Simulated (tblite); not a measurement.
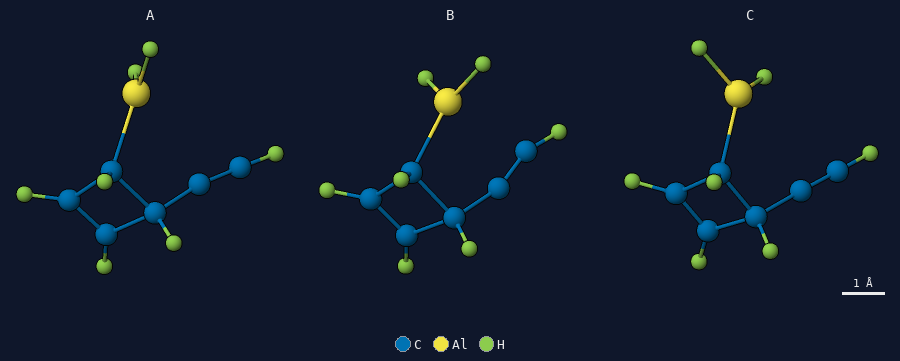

3 geometries from one relaxation of C$_{6}$H$_{7}$Al, in shuffled order. The picture is a ball-and-stick view, seen at a tilt.

Computed with GFN2-xTB geometry optimisation, gas phase in tblite 0.8.0. 

Q: Put them in the order of the run, from the start to the converged end.

A: C, A, B. They are steps 0, 49, 103, at +16.9 kcal/mol, +4.66 kcal/mol relative to the last. Over 103 geometry steps the energy falls by 16.9 kcal/mol. An H atom moves most after the best rigid fit: 2.04 Å. Largest moves by element: H 2.04 Å, C 0.66 Å, Al 0.46 Å. Near-neighbour distances that change, for instance: Al–C 3.466 → 2.428 Å, Al–C 2.952 → 2.442 Å, C–C 1.495 → 1.595 Å, C–C 1.452 → 1.508 Å. Among the angles between lasting bonds that change: C–C–H 179.7° → 159.1°, C–C–Al 116.2° → 99.0°, C–C–C 178.5° → 162.2°. Groups turn about Al–C by about 70°.

The GFN2-xTB geometry optimisation behind this (14 atoms in its input) took 1.1 s (wall time) on one thread of Arm Neoverse N1, with a peak memory of 0.18 GiB. The host was shared, so the time is rough.
